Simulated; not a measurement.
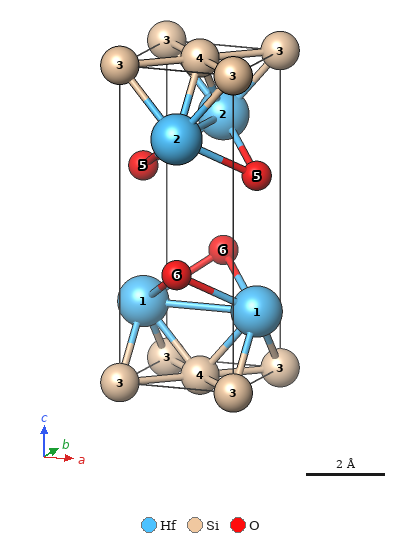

*The structure (ball-and-stick view of the cell of the calculation, seen slightly off an axis; atoms are numbered from 1 in the order of the input). An atom can appear more than once, as a periodic image.*

Near neighbours in the periodic cell (some may lie outside the picture): Hf has 4 Hf at 3.17 Å, 4 O at 2.52 Å and 4 Si at 2.42 Å; Si has 4 Hf at 2.42 Å and 4 Si at 2.24 Å; O has 4 Hf at 2.52 Å.

## Run report: HfSiO, single-point calculation

System: HfSiO (P4/nmm, 6 atoms in the cell).
Method: DFT PBE+D3(BJ), scalar-relativistic, plane waves, PAW, no spin polarisation.

Figures and captions count atoms from 1; the log counts them from 0 in places.

The input
```yaml
crystal:
  lattice:
    - [3.1714339623, 0.0, 0.0]
    - [0.0, 3.1714339623, 0.0]
    - [0.0, 0.0, 8.4081886792]
  atoms:
    - { symbol: Hf, position: [0.0, 0.5, 0.217] }
    - { symbol: Hf, position: [0.5, 0.0, 0.783] }
    - { symbol: Si, position: [0.0, 0.0, 0.0] }
    - { symbol: Si, position: [0.5, 0.5, 0.0] }
    - { symbol: O, position: [0.0, 0.5, 0.645] }
    - { symbol: O, position: [0.5, 0.0, 0.355] }
basis:
  ecutwfc: 420
kpoints:
  mp_grid: { grid: [6, 6, 2] }
hamiltonian:
  xc: pbe
  dispersion: d3bj
scf:
  occupations: { method: gaussian, width: 0.1 }
output:
  forces: true
  stress: true
  eigenvalues: true
```

Command:
```bash
dft run input.yaml --threads 2 --pin off --max-ram 7168MiB --backend cpu --events-out ev --progress --plain --runs-dir out
```

What the program printed
```
Engine: dft, aarch64-unknown-linux-gnu
Pseudopotentials: kind: paw
Pseudopotential: Hf, paw, valence charge 26, recommended cutoff 420 eV (normal), Hf.paw
Pseudopotential: Si, paw, valence charge 4, recommended cutoff 420 eV (normal), Si.paw
Pseudopotential: O, paw, valence charge 6, recommended cutoff 420 eV (normal), O.paw
Functional definition: PBE
  parameter kappa = 0.804
  parameter beta = 0.06672455060314922
  exchange = pbe_x(kappa = kappa, mu = beta*pi^2/3)
  correlation = pbe_c(beta = beta)
Crystal: 6 atoms, lattice volume = 84.570 Å³
Basis set: ecut = 420 eV, 1653 PW (Γ), exchange–correlation on 48×48×120 points (8 copies of the dense FFT grid, shifted against one another)
Bands: 44, of which v1, the nominal top of the filled ones, is band 36 counted from 1 (35 counted from 0)
Symmetry: 16 space group operations
Space group: P4/nmm (ITA 129), of the structure as read, at distance tolerance 4.4e-5 Å
k-points: 20 of 72
Non-local potential: Hf, projectors of the file, l = 0: 3, l = 1: 2, l = 2: 2, l = 3: 3
Non-local potential: Si, projectors of the file, l = 0: 2, l = 1: 2, l = 2: 2
Non-local potential: O, projectors of the file, l = 0: 2, l = 1: 2, l = 2: 1
PAW form: soft (Blöchl's): semilocal exchange-correlation on the pseudo side does not see the compensation charge
PAW one-centre angular grid: Hf, 590 points (default); XC on 64 Gauss nodes
PAW one-centre angular grid: Si, 110 points (default); XC on 64 Gauss nodes
PAW one-centre angular grid: O, 110 points (default); XC on 64 Gauss nodes
Initial density: superposition of atomic densities (neutral atoms: chi_scale 0, normalization atom), corrected by the library's trained network
Initial wavefunctions: pseudopotential atomic-orbital guess
Functional: x = pbe(κ = 0.804, μ = 0.2195149727645171), c = pbe(β = 0.06672455060314922)
SCF iter   1: F=—  HF=-33849.677152 eV  |F-HF|=—  |Δ(HF+E_count)|=         —  Δρ=8.94e-3  dr2=7.76e-2  ethr=1.77e-3  ⟨swp⟩=6.5  Hψ=3521  notcnv=0  defer=4
preconditioner: auto → Resta (q_TF=auto, 2.656 Å⁻¹)  ε∞=5.3  [insulator: Δε(μ)=0.247 eV  Ē_g=16.119 eV  σ=0.100 eV  W_gap=0.90  n_scr=26 (ndim 8)  ℏωp=33.3 eV  f_vac=0.103  D(μ)=0.17/eV (n_scr^D=0)  ε∞_Penn≈5.3]
SCF iter   2: F=—  HF=-33849.666107 eV  |F-HF|=—  |Δ(HF+E_count)|=   1.10e-2  Δρ=5.11e-3  dr2=2.05e-2  ethr=1.08e-4  ⟨swp⟩=2.0  Hψ=1411  notcnv=0  defer=7
preconditioner: auto → LDOS  [insulator: Δε(μ)=0.205 eV  Ē_g=16.078 eV  σ=0.100 eV  W_gap=0.82  n_scr=26 (ndim 8)  ℏωp=33.3 eV  f_vac=0.104  D(μ)=0.32/eV (n_scr^D=2)  ε∞_Penn≈5.3  β→1.0]
SCF iter   3: F=—  HF=-33849.665806 eV  |F-HF|=—  |Δ(HF+E_count)|=   3.00e-4  Δρ=3.80e-3  dr2=1.33e-2  ethr=2.84e-5  ⟨swp⟩=2.5  Hψ=1421  notcnv=0  defer=4
automatic band count: iteration 3 solves 43 bands in place of 44: the levels show a gap, and the empty bands left out lie too high to hold charge; the band table lists the bands solved (type scf.n_extra_bands for more)
SCF iter   4: F=—  HF=-33849.664204 eV  |F-HF|=—  |Δ(HF+E_count)|=   1.60e-3  Δρ=4.20e-4  dr2=2.10e-4  ethr=1.84e-5  ⟨swp⟩=2.0  Hψ=1378  notcnv=0  defer=4
SCF iter   5: F=—  HF=-33849.664268 eV  |F-HF|=—  |Δ(HF+E_count)|=   6.43e-5  Δρ=1.77e-4  dr2=5.46e-5  ethr=2.92e-7  ⟨swp⟩=2.1  Hψ=1554  notcnv=0  defer=4
SCF iter   6: F=—  HF=-33849.664236 eV  |F-HF|=—  |Δ(HF+E_count)|=   3.18e-5  Δρ=4.72e-5  dr2=1.50e-6  ethr=7.58e-8  ⟨swp⟩=2.0  Hψ=1511  notcnv=0  defer=6
SCF iter   7: F=-33849.664236 eV  HF=-33849.664236 eV  |F-HF|=4.61e-8  |Δ(HF+E_count)|=   3.15e-7  Δρ=1.14e-5  dr2=8.10e-8  ethr=1.39e-10  ⟨swp⟩=9.2  Hψ=5011  notcnv=0
SCF 1 converged in 7 iterations: F = -33849.664236 eV  dr2 = 8.10e-8
  greatest PAW one-centre occupation: 0.998 electrons in one spin orbital (limit 2), on the Hf atom at site 1 (counted from 0), in its partial waves of l = 0
```

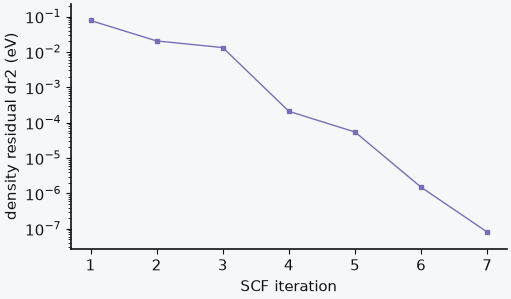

*Convergence of the self-consistent field: density residual dr2 against the SCF iteration.*

The residual falls at every step.

```
SCF converged after 7 iterations
Free energy (F): -33849.664236 eV
Harris-Foulkes:  -33849.664236 eV  (|F-HF|=4.61e-8)
Internal energy: -33849.662159 eV  (E = F + TS)
E sigma→0 (E₀):  -33849.663197 eV
Entropy (-TS):   -0.002077 eV (-0.346 meV/atom)
Fermi energy:    14.044856 eV
--- Per-component energies (eV) ---
  E_band       = -67.282434
  E_kinetic    = 1298.026105
  E_local      = -13523.605991  (includes V_loc(G=0)·N_el)
  E_nonlocal   = -2331.969854
  E_hartree    = 6275.674863
  E_xc         = -868.442214
  E_vxc        = -827.665804  (∫ρ·V_xc dr)
  E_paw        = -15198.303280  (= ΣΔE_a)
  E_vpaw       = 2766.556391  (= ΣTr[D̂ρ^β])
  E_aug_tail   = 0.004650  (compensation charges beyond the density's cutoff)
  E_ewald      = -9498.990063
  E_disp       = -2.056376  (pairwise vdW)
  E_smearing   = -0.002077  (= −TS)
  E_closure    = -0.000000  (closes the sum)
  Σ components = -33849.664236   (vs F -33849.664236, Δ=0.00e0)
--- Forces (eV/Å), atoms counted from 1 ---
  atom   1  Hf    -0.00000000     0.00000000    13.24808509
  atom   2  Hf     0.00000000     0.00000000   -13.24808509
  atom   3  Si     0.00000000     0.00000000    -0.00000000
  atom   4  Si    -0.00000000     0.00000000     0.00000000
  atom   5  O     -0.00000000     0.00000000     3.90980927
  atom   6  O      0.00000000     0.00000000    -3.90980927
  max |Σ_I F_I| component: 1.78e-15 eV/Å
--- Stress (GPa, compression-positive) ---
       18.079945       0.000000      -0.000000
        0.000000      18.079945       0.000000
       -0.000000       0.000000      42.306689
  P = ⅓ Tr σ = 26.1555 GPa (261.555 kbar)
--- Band table (eV; the first three rows and the last of 20) ---
  k-point 0: bands = ["-47.3071", "-47.3059", "-16.3391", "-16.2544", "-15.8331", "-15.8331", "-15.8275", "-15.8275", "-2.8716", "-2.6264", "0.7788", "2.7306", "2.7324", "2.7416", "2.7425", "2.7488", "2.7488", "2.7583", "2.7583", "2.7824", "2.7856", "2.7915", "2.7915", "2.7951", "2.7951", "8.1140", "10.2173", "11.0676", "11.0676", "11.4604", "12.3297", "12.4922", "12.4922", "12.5395", "12.5395", "12.5482", "14.1442", "15.0508", "16.6066", "16.6066", "18.6087", "18.6851", "19.2855"]
  k-point 1: bands = ["-47.3071", "-47.3059", "-16.3376", "-16.2559", "-15.8331", "-15.8331", "-15.8276", "-15.8276", "-2.8216", "-2.6793", "0.7804", "2.7294", "2.7324", "2.7415", "2.7441", "2.7488", "2.7488", "2.7582", "2.7582", "2.7824", "2.7856", "2.7915", "2.7915", "2.7950", "2.7950", "8.0282", "10.8370", "11.0895", "11.0895", "11.4642", "11.6849", "12.2883", "12.2883", "12.3235", "12.7226", "12.7226", "14.1032", "15.5671", "16.6139", "16.6139", "18.6104", "19.0258", "19.2830"]
  k-point 2: bands = ["-47.3017", "-47.3007", "-16.3161", "-16.2419", "-15.9576", "-15.9523", "-15.8222", "-15.8173", "-2.7502", "-2.5464", "1.0923", "2.7314", "2.7331", "2.7406", "2.7500", "2.7507", "2.7508", "2.7594", "2.7598", "2.7789", "2.7817", "2.7821", "2.7847", "2.7986", "2.8010", "8.2109", "8.9707", "10.5500", "11.3814", "11.6286", "11.8573", "12.4046", "12.4199", "12.4284", "12.7364", "13.0330", "15.2973", "15.3301", "16.1047", "16.4118", "17.8775", "19.0561", "19.4754"]
  k-point 19: bands = ["-47.2645", "-47.2645", "-16.2463", "-16.2463", "-16.2286", "-16.2286", "-16.1603", "-16.1603", "-2.3539", "-2.3539", "2.7095", "2.7095", "2.7434", "2.7434", "2.7480", "2.7480", "2.7733", "2.7733", "2.7863", "2.7863", "2.7892", "2.7892", "2.7949", "2.7949", "6.6301", "6.6301", "6.8365", "6.8365", "10.5076", "10.5076", "11.2374", "11.2374", "11.4543", "11.4543", "12.5781", "12.5781", "15.3641", "15.3641", "19.9379", "19.9379", "20.6987", "20.6987", "20.7732"]
```

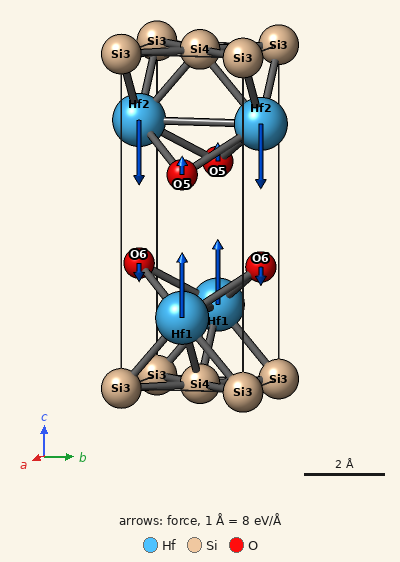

*Forces on the atoms as blue arrows (ball-and-stick view of the cell of the calculation, seen slightly off an axis; atoms are numbered from 1 in the order of the input).*

The largest act on Hf1, Hf2 (13.25 eV/Å). The geometry is not a stationary point of this energy.

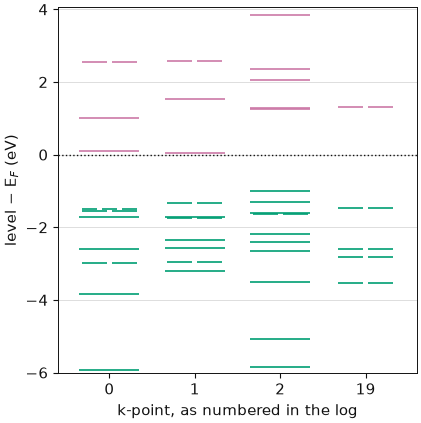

*Kohn–Sham levels near the Fermi level (dotted) at the few k-points that the log prints; levels within 0.02 eV of each other stand side by side.*

The system is metallic on the full mesh.

Results in brief

- outcome: converged
- space group (tolerance 0.01 Å): P4/nmm (129)
- electrons treated: 72
- free energy: −33849.6642 eV
- Fermi energy: 14.045 eV
- gap on the k-point mesh: none (metallic)
- pressure: 26.16 GPa
- largest force (length of the vector): 13.248 eV/Å
- hardware: 2 threads of Arm Neoverse V1, 24 GiB of memory available, shared host
- wall time: 2.9 s (CPU time 5.5 s)
- peak memory: 0.39 GiB

Spin–orbit coupling is left out, which matters for Hf.
